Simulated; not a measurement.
C₂H₇FN₂O: several calculations on one system

## 1. Relaxation

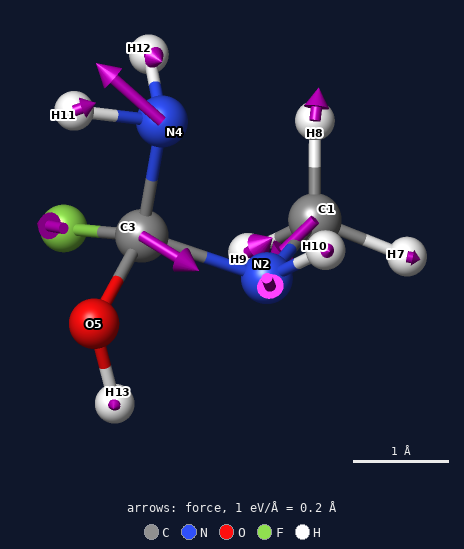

Starting geometry of C2H7FN2O with the computed forces as purple arrows. The picture is a ball-and-stick view, seen from a free direction.

The run was meant to prepare an end point of a later path (inversion) calculation, from a guessed geometry; whether the relaxed structure still is that end point isn't judged here.

The calculation used RKS B3LYP-D4/def2-mTZVP. Settings: no spin polarisation; force threshold 0.015 eV/Å; at most 40 steps.

### Is this structure relaxed? If not, where do the atoms go?

It isn't relaxed: the largest force vector, on an N atom, is 4.67 eV/Å. The final displacements have little in common with the starting forces (cosine between the two patterns 0.25). An H atom moves most after the best rigid fit: 0.33 Å. By element the largest moves are H 0.33 Å, F 0.22 Å, N 0.20 Å, O 0.18 Å, C 0.07 Å. Near-neighbour distances that change, for instance: C–F 1.327 → 1.430 Å, C–H 1.167 → 1.087 Å, C–H 1.048 → 1.099 Å, H–N 1.055 → 1.014 Å. Bond angles that change, for instance: N–C–N 105.2° → 115.8°, C–N–H 100.4° → 109.7°, H–N–H 99.1° → 108.2°. After 8 accepted moves (9 points after the start) the energy has fallen by 17.9 kcal/mol. Largest force component: 4.2 eV/Å at the start, 0.015 eV/Å at the end. The line search rejected the trial step at point 3 of the run, counted from 0.

## 2. Relaxation

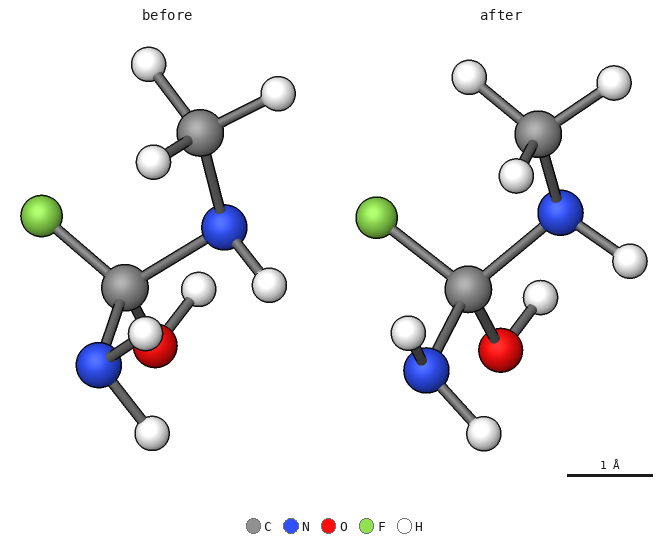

The structure of C2H7FN2O before (left) and after (right) a relaxation, at one scale.

A ball-and-stick model, seen from a free direction.

The run was meant to prepare an end point of a later path (inversion) calculation, from a guessed geometry; whether the relaxed structure still is that end point isn't judged here.

All numbers below come from RKS B3LYP-D4/def2-mTZVP. Settings: no spin polarisation; force threshold 0.015 eV/Å; at most 40 steps.

Question: Summarise the run.

Answer: An H atom moves most after the best rigid fit: 0.84 Å. Largest moves by element: H 0.84 Å, N 0.22 Å, O 0.15 Å, C 0.11 Å, F 0.03 Å. Some distances before and after: C–H 1.167 → 1.087 Å, C–F 1.327 → 1.399 Å, C–H 1.048 → 1.100 Å, C–N 1.388 → 1.433 Å. Among the angles between lasting bonds that change: N–C–N 105.2° → 120.4°, H–N–H 99.1° → 109.9°, C–N–H 100.4° → 110.5°. Among other motions, groups turn about C–N by about 30°. Over 11 accepted moves (14 points after the start) the energy falls by 1.127 eV. Largest force component: 3.1 eV/Å at the start, 0.014 eV/Å at the end. The line search rejected the trial steps at points 4, 9, 11 of the run, counted from 0. The forces were under the threshold at step 12 (counted from 0), but the run went on from there. The run took 68 s on 2 threads of Arm Neoverse V1 (shared host), peak memory 0.34 GiB.

## 3. Path

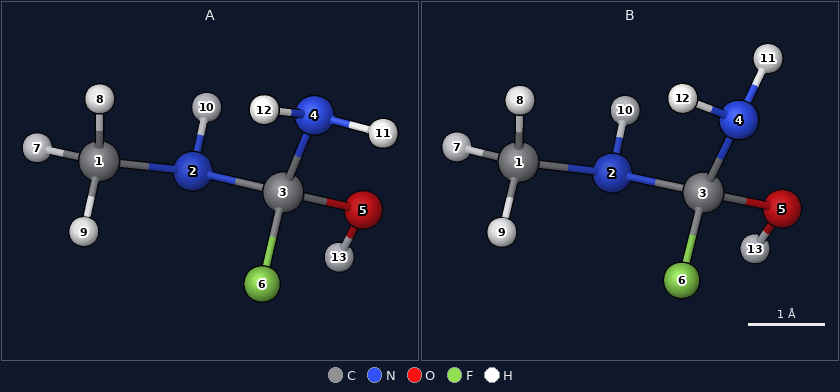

The two relaxed end points of a path for C2H7FN2O. The picture is a ball-and-stick view, seen from a free direction.

These are results of RKS B3LYP-D4/def2-mTZVP, not measurements.

Set-up: 5 movable images; climbing image; force threshold 0.05 eV/Å; iteration limit 60.

Start:
```xyz
13

C     0.7177   -0.6932    1.3451
N     0.7913    0.3421    0.3151
C    -0.3762    0.5220   -0.5025
N    -0.7312   -0.5838   -1.3263
O    -0.2179    1.6100   -1.3321
F    -1.4328    0.8103    0.4172
H     1.6547   -0.6939    1.9006
H     0.5569   -1.7073    0.9539
H    -0.0842   -0.4561    2.0398
H     1.5657    0.1610   -0.3173
H    -1.4912   -0.3185   -1.9460
H    -1.0454   -1.3607   -0.7548
H     0.1129    2.3334   -0.7777
```

End:
```xyz
13

C     0.7124   -0.6929    1.2978
N     0.7284    0.3506    0.2757
C    -0.5223    0.5814   -0.4294
N    -1.1143   -0.4592   -1.2172
O    -0.3529    1.6599   -1.2714
F    -1.4482    0.8730    0.5787
H     1.7074   -0.7674    1.7348
H     0.4337   -1.6886    0.9218
H     0.0176   -0.4176    2.0876
H     1.4408    0.1543   -0.4220
H    -0.5776   -0.6119   -2.0641
H    -1.1854   -1.3239   -0.6927
H     0.1805    2.3075   -0.7848
```

### What barrier does the band find between them, and by what path?

Forward barrier 0.202 eV, backward barrier 0.033 eV, with image 4 at the top; the reaction energy is +0.170 eV. The motion is an umbrella inversion at N4. No bond forms or breaks between the ends. Bond angles that change up to the highest image, for instance: C3–N4–H12 110.2° → 120.9°, H11–N4–H12 108.2° → 118.5°. The band converged in 16 iterations, with a climbing image at the top. At the top, the vibrational analysis gives one imaginary mode (547i cm⁻¹), as a transition state must have.

Energies of the converged images:

```json
{"image": "0", "path (Å)": "0.00", "E (eV)": "0.000"}
{"image": "1", "path (Å)": "0.21", "E (eV)": "0.006"}
{"image": "2", "path (Å)": "0.43", "E (eV)": "0.040"}
{"image": "3", "path (Å)": "0.64", "E (eV)": "0.145"}
{"image": "4", "path (Å)": "0.85", "E (eV)": "0.202"}
{"image": "5", "path (Å)": "1.57", "E (eV)": "0.182"}
{"image": "6", "path (Å)": "2.29", "E (eV)": "0.170"}
```

The geometry at the top of the path:

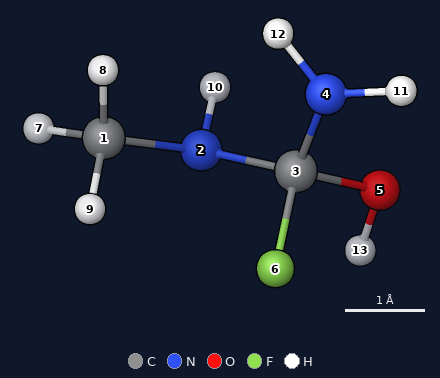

The run took 5.6 min on 2 threads of Arm Neoverse V1 (shared host), peak memory 0.35 GiB.
